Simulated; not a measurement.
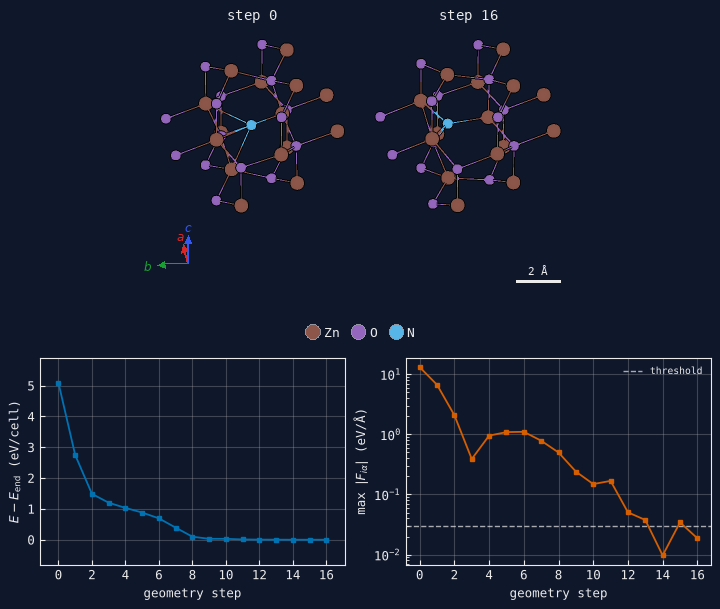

First and last geometry of a relaxation of a defect cell of composition Zn48O48N (cell charge −1), with the history of the run. A ball-and-stick model of the atoms within 4.2 Å of the atom that moves most (axes of the cell of the calculation (origin shifted)), seen from a free direction.

Computed with DFT, PBEsol, PAW, plane waves. Settings: plane-wave cutoff 420 eV; k-point mesh 1 × 1 × 1; mesh shifted by (0.25, 0.25, 0.25); collinear spin; atoms relaxed in a fixed cell; force threshold 0.03 eV/Å; at most 80 steps.

Q: Read the history and describe the run.

A: It converged. After 16 geometry steps the energy has fallen by 5.090 eV per cell of the calculation. Largest force component: 13 eV/Å at the start, 0.019 eV/Å at the end. The atom that moves furthest is the N atom (0.95 Å roughly along [0 3 1]). Largest moves by element: N 0.95 Å, O 0.71 Å, Zn 0.50 Å. The lattice vectors keep their values. Among the contacts that change: O–Zn 1.890 → 2.639 Å, N–Zn 2.488 → 1.902 Å, N–Zn 2.445 → 2.984 Å, N–Zn 2.499 → 2.062 Å. Bonds break, among them: O–Zn (1.89 → 2.64 Å). Bond angles that change, for instance: Zn–N–O 178.2° → 116.3°, Zn–O–N 93.5° → 125.0°, Zn–O–Zn 121.1° → 152.3°. The program noted that the starting moments weren't kept. The run took 25 s on 1 × NVIDIA GB200 with 8 threads of Arm Neoverse-V2, peak memory 2.2 GiB.

```csv
step,"E − E(0), meV/atom","largest force component, eV/Å"
0,0.00,13.1093
1,-24.15,6.6730
2,-37.13,2.0810
3,-40.09,0.3886
4,-41.83,0.9531
5,-43.38,1.0903
6,-45.33,1.1028
7,-48.42,0.7846
8,-51.46,0.4996
9,-52.16,0.2404
10,-52.16,0.1490
11,-52.38,0.1684
12,-52.43,0.0505
13,-52.45,0.0377
14,-52.47,0.0097
15,-52.47,0.0344
16,-52.47,0.0187
```

Limits of the set-up: the cell is charged, on a uniform background, and energies carry no finite-size correction.
